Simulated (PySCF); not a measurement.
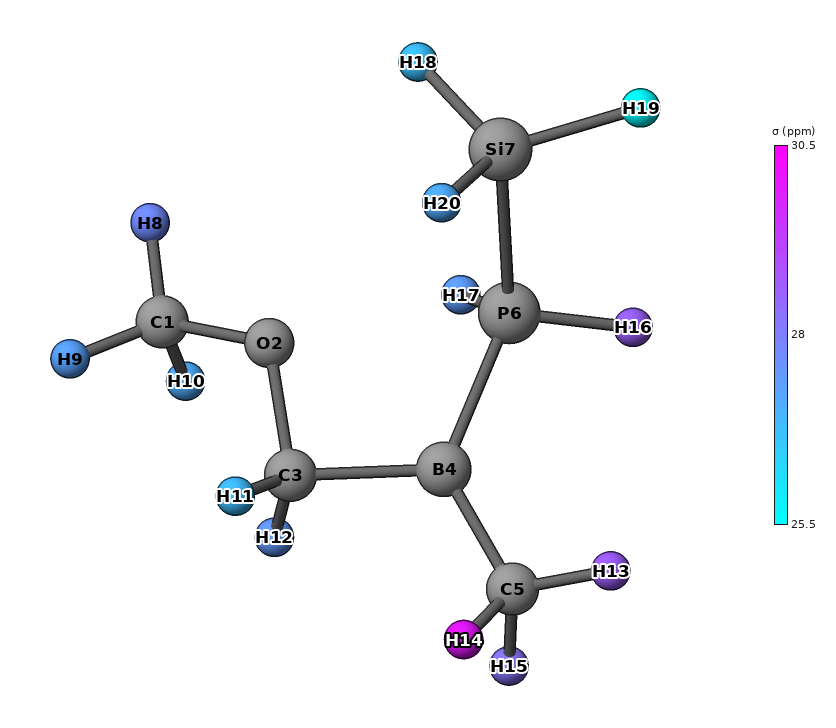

Atoms are coloured by their isotropic NMR shieldings (H only, the others grey). The species has charge +1 and is a spin singlet. Geometry: a frame of a GFN2-xTB molecular-dynamics simulation, not a minimum. Level of theory: GIAO PBE0/pcSseg-1 NMR shielding, non-relativistic, gas phase (PySCF 2.14.0).

List the isotropic NMR shieldings of the H atoms.

| atom | σ (ppm) |
| --- | --- |
| H8 | 27.75 |
| H9 | 27.28 |
| H10 | 27.07 |
| H11 | 26.79 |
| H12 | 27.50 |
| H13 | 28.63 |
| H14 | 30.00 |
| H15 | 28.17 |
| H16 | 28.56 |
| H17 | 27.40 |
| H18 | 26.69 |
| H19 | 25.57 |
| H20 | 27.09 |

Run time: the PBE0/pcSseg-1 NMR shielding run behind this (20 atoms in its input) took 88 s on one thread (processor not recorded).
